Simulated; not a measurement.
## Geometry relaxation, with input and output: CCl3F

CCl3F, set up with UKS BHLYP-D4/STO-3G.

It belongs to a series of runs on one base structure; here: start relaxed.

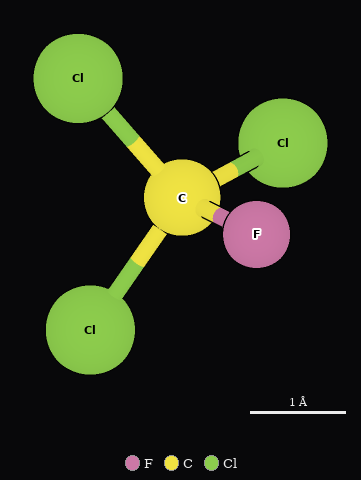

Figure 1. The starting structure (ball-and-stick view, seen at a tilt).

### Input file
```yaml
crystal:
  periodic: [false, false, false]
  atoms:
    - { symbol: F, position_ang: [0.9784, -0.8947, 0.6833] }
    - { symbol: C, position_ang: [0.0346, -0.0504, 0.0287] }
    - { symbol: Cl, position_ang: [-1.4201, 0.1653, 1.0517] }
    - { symbol: Cl, position_ang: [-0.3509, -0.8085, -1.5037] }
    - { symbol: Cl, position_ang: [0.8079, 1.5146, -0.3014] }
magnetization:
  spin_polarized: true
basis:
  gaussian: { orbitals: STO-3G }
hamiltonian:
  xc: bhlyp
  dispersion: d4
relax:
  f_tol: 0.02
  max_steps: 40
```

Hardware: 1 CPU thread, shared host.

Launched with:
```bash
dft run input.yaml --threads 1 --pin off --max-ram 2048MiB --backend cpu --events-out ev --progress --plain --runs-dir out
```

### Output
```
Error: YAML parse error: error: line 14 column 7: hamiltonian.xc: unknown variant `bhlyp`, expected one of `lda`, `lda-pw`, `pw92`, `pbe`, `pbesol`, `rpbe`, `revpbe`, `blyp`, `pbe0`, `revpbe0`, `b3lyp`, `b3lyp5`, `hse06`, `wpbeh`, `hiss`, `lc_wpbe`, `cam_b3lyp`, `hf`, `r2scan`, `r2scanh`, `r2scan0`, `r2scan50`
  --> <input>:14:7
   |
12 |   gaussian: { orbitals: STO-3G }
13 | hamiltonian:
14 |   xc: bhlyp
   |       ^ hamiltonian.xc: unknown variant `bhlyp`, expected one of `lda`, `lda-pw`, `pw92`, `pbe`, `pbesol`, `rpbe`, `revpbe`, `blyp`, `pbe0`, `revpbe0`, `b3lyp`, `b3lyp5`, `hse06`, `wpbeh`, `hiss`, `lc_wpbe`, `cam_b3lyp`, `hf`, `r2scan`, `r2scanh`, `r2scan0`, `r2scan50`
15 |   dispersion: d4
16 | relax:
   |
```

### Outcome

- outcome: refused by the program

### Diagnosis

The program refused the input: “YAML parse error: error: line 14 column 7: hamiltonian.xc: unknown variant `bhlyp`, expected one of `lda`, `lda-pw`, `pw92`, `pbe`, `pbesol`, `rpbe`, `revpbe`, `blyp`, `pbe0`, `revpbe0`, `b3lyp`, `b3lyp5`, `hse06`, `wpbeh`, `hiss`, `lc_wpbe`, `cam_b3lyp`, `hf`, `r2scan`, `r2scanh`, `r2scan0`, `r2scan50` --> …”

Time and hardware: the BHLYP-D4/STO-3G relaxation behind this (5 atoms in its input) lasted 0.01 s of wall time on one thread (processor not recorded). The program was a development build.
